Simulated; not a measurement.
Single-point calculation of Sr₂LiNiO₆ (part 1 of 3)

Sr₂LiNiO₆ (Fm-3m, 10 atoms in the cell), computed with DFT with r2SCAN, PAW plane waves, Ueff = 2.17 eV on Ni d, spin-polarised.

The structure is a generated one, with these elements put on the sites of a known structure type; it need not be a known phase. It belongs to a series of runs on one base structure; here: another self-consistent electronic state. Figures and captions count atoms from 1; the log counts them from 0 in places.

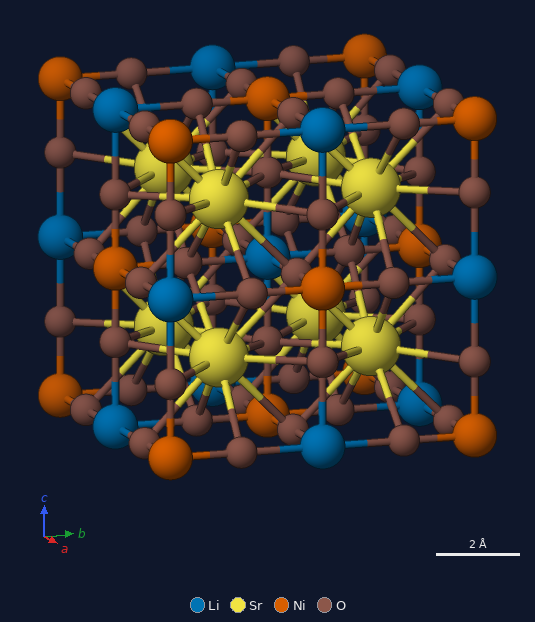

Fig. 1: The structure as given in the input (ball-and-stick view of the cell 4 times as large as that of the calculation, set on its symmetry axes, seen slightly off an axis).

Key numbers:

```tsv
quantity	value
outcome	converged
space group (tolerance 0.01 Å)	Fm-3m (225)
electrons treated	77
free energy	−16572.4750 eV
Fermi energy	7.170 eV
net moment of the cell	3.00 μB
integrated absolute moment	3.62 μB
pressure	−2.90 GPa
largest force (length of the vector)	0.475 eV/Å
hardware	2 threads of an x86-64 CPU, shared host
wall time	42 s (CPU time 86 s)
peak memory	1.1 GiB
```

The program warns: the state was not tested for a lower one. This electronic state lies 52 meV per atom above the lowest one found.

Input file:
```yaml
crystal:
  lattice:
    - [0.0, 3.9080031, 3.9080031]
    - [3.9080031, 0.0, 3.9080031]
    - [3.9080031, 3.9080031, 0.0]
  atoms:
    - { symbol: Li, position: [0.5, 0.5, 0.5] }
    - { symbol: Sr, position: [0.25, 0.25, 0.25] }
    - { symbol: Sr, position: [0.75, 0.75, 0.75] }
    - { symbol: Ni, position: [0.0, 0.0, 0.0], spin: 2.0 }
    - { symbol: O, position: [0.767, 0.233, 0.233] }
    - { symbol: O, position: [0.233, 0.767, 0.233] }
    - { symbol: O, position: [0.233, 0.767, 0.767] }
    - { symbol: O, position: [0.767, 0.233, 0.767] }
    - { symbol: O, position: [0.233, 0.233, 0.767] }
    - { symbol: O, position: [0.767, 0.767, 0.233] }
kpoints:
  mp_grid: { grid: [5, 5, 5], shift: [0, 0, 0] }
magnetization:
  spin_polarized: true
scf:
  occupations: { method: fermi_dirac, width: 0.0548 }
  lower_state_search: "off"
  max_iter: 200
hamiltonian:
  pseudopotentials: { kind: paw }
  xc: r2scan
  hubbard:
    projectors: all-electron-ortho-atomic
    sites: [{ species: Ni, l: d, u_eff: 2.17 }]
basis:
  ecutwfc: 500
  fft_grid_basis: typed
output:
  forces: true
  stress: true
  eigenvalues: true
  bader: true
  populations: true
  elf: true
  write_potential: true
  volumetric_format: npy
  dos:
    e_range: [-12, 8]
    de: 0.05
    projected: { site_lists: { Li: [Li], Ni: [Ni], O: [O], Sr: [Sr] } }
checkpoint:
  read: saved_state
```

Log:
```
Li: projections on atomic orbitals take those of the free atom 1s2 2s1, of charge +0.00 (hamiltonian.pseudopotentials.projection_atoms); the dataset's partial waves leave at most 8.9e-11 of an orbital's norm unspanned inside its sphere
Sr: projections on atomic orbitals take those of the free atom [Ar 3d10] 4s2 4p6 5s2, of charge +0.00 (hamiltonian.pseudopotentials.projection_atoms); the dataset's partial waves leave at most 2.8e-6 of an orbital's norm unspanned inside its sphere
Ni: projections on atomic orbitals take those of the free atom [Ne] 3s2 3p6 3d8 4s2, of charge +0.00 (hamiltonian.pseudopotentials.projection_atoms); the dataset's partial waves leave at most 1.6e-6 of an orbital's norm unspanned inside its sphere
O: projections on atomic orbitals take those of the free atom [He] 2s2 2p4, of charge +0.00 (hamiltonian.pseudopotentials.projection_atoms); the dataset's partial waves leave at most 1.9e-8 of an orbital's norm unspanned inside its sphere
Engine: dft, x86_64-unknown-linux-gnu
Pseudopotentials: kind: paw
Pseudopotential: Li, paw, valence charge 3, recommended cutoff 500 eV (meta_gga), Li.paw
Pseudopotential: Sr, paw, valence charge 10, recommended cutoff 500 eV (meta_gga), Sr.paw
Pseudopotential: Ni, paw, valence charge 18, recommended cutoff 500 eV (meta_gga), Ni.paw
Pseudopotential: O, paw, valence charge 6, recommended cutoff 500 eV (meta_gga), O.paw
Functional definition: r2SCAN
  parameter k0 = 0.174
  parameter k1 = 0.065
  parameter a1 = 4.9479
  exchange = r2scan_x(k0 = k0, k1 = k1, a1 = a1)
  correlation = r2scan_c
Crystal: 10 atoms, lattice volume = 119.370 Å³
Basis set: ecut = 500 eV, 3071 PW (Γ), exchange–correlation on 180×180×180 points (64 copies of the dense FFT grid, shifted against one another)
Bands: 50, of which v1, the nominal top of the filled ones, is band 39 counted from 1 (38 counted from 0)
Symmetry: 48 space group operations
Space group: Fm-3m (ITA 225), of the structure as read, at distance tolerance 4.9e-5 Å
Magnetic group: BNS 225.116 (UNI 1618), of the structure as read, at distance tolerance 4.9e-5 Å
k-points: 10 of 125
Non-local potential: Li, projectors of the file, l = 0: 3, l = 1: 2, l = 2: 1
Non-local potential: Sr, projectors of the file, l = 0: 3, l = 1: 2, l = 2: 2
Non-local potential: Ni, projectors of the file, l = 0: 3, l = 1: 2, l = 2: 3, l = 3: 1
Non-local potential: O, projectors of the file, l = 0: 2, l = 1: 2, l = 2: 1
PAW form: soft (Blöchl's): semilocal exchange-correlation on the pseudo side does not see the compensation charge
PAW frozen core: Sr, regenerated for the run's functional (the file was generated under x = pbe(κ = 0.804, μ = 0.2195149727645171), c = pbe(β = 0.06672455060314922))
PAW frozen core: Ni, regenerated for the run's functional (the file was generated under x = pbe(κ = 0.804, μ = 0.2195149727645171), c = pbe(β = 0.06672455060314922))
PAW frozen core: O, regenerated for the run's functional (the file was generated under x = pbe(κ = 0.804, μ = 0.2195149727645171), c = pbe(β = 0.06672455060314922))
PAW one-centre angular grid: Li, 302 points (default); XC on 327 of its mesh's 2665 points in the sphere
PAW one-centre angular grid: Sr, 302 points (default); XC on 160 Gauss nodes
PAW one-centre angular grid: Ni, 590 points (default); XC on 160 Gauss nodes
PAW one-centre angular grid: O, 302 points (default); XC on 160 Gauss nodes
Initial density: read from a saved state, or passed on in memory by an earlier SCF of this step, an earlier step, the calling program or the single point that the run made first
Starting moments: Σ|m| = 2 μB on 1 of 10 sites; this step starts from the density that it was given
Initial wavefunctions: pseudopotential atomic-orbital guess
Functional: x = r2scan, c = r2scan; τ floored in thin density (d = 2e-4 eV/Å³)
iter 1 solved again at ethr=7.13e-5 eV; its pass at ethr=3.10e-3 eV (dr2=5.49e-2 eV) is discarded
```
